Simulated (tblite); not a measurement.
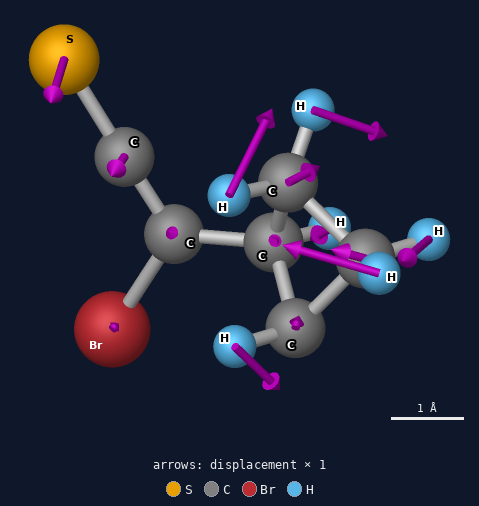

A relaxation of C$_{6}$H$_{6}$BrS (multiplicity 2). The starting structure is drawn; purple arrows show the displacements, at their true length. The two geometries are superimposed by the best rigid fit.

Style: ball-and-stick. Shown at a tilt.

Method: GFN2-xTB geometry optimisation, gas phase in tblite. 

Describe the change and its energy.

After 107 geometry steps the energy has fallen by 116.6 kJ/mol. The atom that moves furthest after the best rigid fit is an H atom (1.58 Å). By element the largest moves are H 1.58 Å, S 1.18 Å, C 0.65 Å, Br 0.13 Å. Among the contacts that change: C–S 1.630 → 1.566 Å, C–C 1.530 → 1.470 Å, C–C 1.479 → 1.530 Å, C–H 1.105 → 1.073 Å. Bond angles that change, for instance: C–C–H 111.5° → 132.5°, C–C–H 112.6° → 131.7°, Br–C–C 124.0° → 113.6°. Groups turn about C–C by about 30°. Cost: 0.75 s on 1 thread of Arm Neoverse V2 (shared host).
